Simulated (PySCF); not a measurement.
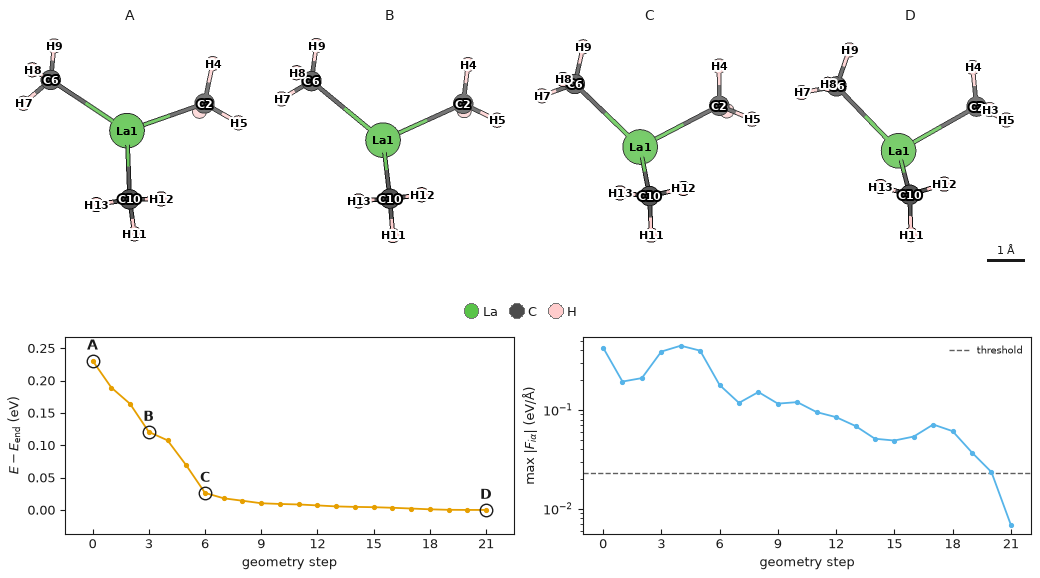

Frames of a relaxation of C₃H₉La, marked on the history of the run. A ball-and-stick model, seen from a free direction.

The start is a saddle point found before, displaced along its imaginary mode.

Method: RKS B3LYP, La lcecp-1-SVP with ECP46, C def2-SVP, H def2-SVP; non-relativistic Hamiltonian with scalar-relativistic core potentials; density fitting (PySCF 2.14.0).

The input:
```
mol = gto.M(atom='''
La    -0.00000     0.00000    -0.03283
C      2.53557    -0.02479     0.10685
H      2.91233     0.36198    -0.88714
H      2.99064     0.66334     0.87305
H      3.01334    -1.02548     0.25000
C     -1.24632     2.20826     0.10685
H     -1.76965     2.34116    -0.88714
H     -2.06979     2.25830     0.87305
H     -0.61858     3.12237     0.25000
C     -1.28925    -2.18347     0.10685
H     -1.14268    -2.70314    -0.88714
H     -0.92085    -2.92164     0.87305
H     -2.39476    -2.09689     0.25000''',
    basis={'La': 'lcecp-1-SVP', 'C': 'def2-SVP', 'H': 'def2-SVP'},
    ecp={'La': 'lcecp-1-SVP'},
    charge=0, spin=0)
mf = dft.RKS(mol, xc='B3LYP')
mf.grids.atom_grid = (50, 194)  # f atoms: at least (60, 302), unpruned
mf = mf.density_fit()  # La AutoAux, C def2-universal-JKFIT, H def2-universal-JKFIT
mf.conv_tol = 1e-08; mf.max_cycle = 55
mf.kernel(dm0)
# quasi-Newton relaxation in Cartesian coordinates to a largest gradient under 0.00045 Eh/bohr, steps kept in the point group
```

Run as
```bash
OMP_NUM_THREADS=2 python run.py
```

Question: Describe the path.

Answer: The energy falls by 0.231 eV in 21 geometry steps. The largest force component goes from 0.43 to 0.0069 eV/Å. The atom that moves furthest after the best rigid fit is La1 (0.92 Å). By element the largest moves are La 0.92 Å, H 0.60 Å, C 0.24 Å. Near-neighbour distances that change, for instance: La1–C10 2.540 → 2.509 Å, C10–H11 1.131 → 1.110 Å, C10–H13 1.118 → 1.108 Å. Among the angles between lasting bonds that change: C2–La1–C6 119.7° → 105.7°, La1–C10–H11 106.3° → 113.5°, La1–C10–H12 115.8° → 111.1°. From step 0 to 3: La1 moves most (0.43 Å), energy −0.110 eV. From step 3 to 6: La1 moves most (0.31 Å), energy −0.094 eV. From step 6 to 21: H atoms move most (0.20 Å), energy −0.026 eV.

```
step  E − E(0), eV  largest force component, eV/Å
   0        0.0000                         0.4288
   1       -0.0416                         0.1938
   2       -0.0667                         0.2102
   3       -0.1101                         0.3899
   4       -0.1232                         0.4472
   5       -0.1618                         0.3985
   6       -0.2044                         0.1791
   7       -0.2127                         0.1179
   8       -0.2165                         0.1519
   9       -0.2204                         0.1159
  10       -0.2215                         0.1200
  11       -0.2223                         0.0951
  12       -0.2237                         0.0846
  13       -0.2253                         0.0688
  14       -0.2260                         0.0511
  15       -0.2265                         0.0490
  16       -0.2274                         0.0538
  17       -0.2285                         0.0712
  18       -0.2298                         0.0610
  19       -0.2305                         0.0370
  20       -0.2307                         0.0235
  21       -0.2307                         0.0069
```

Timing: the PySCF run behind this (13 atoms in its input) needed 1.8 min of wall time on 2 threads of AMD EPYC 9R45 (Zen 5). The host was shared with other jobs, which can slow a run.
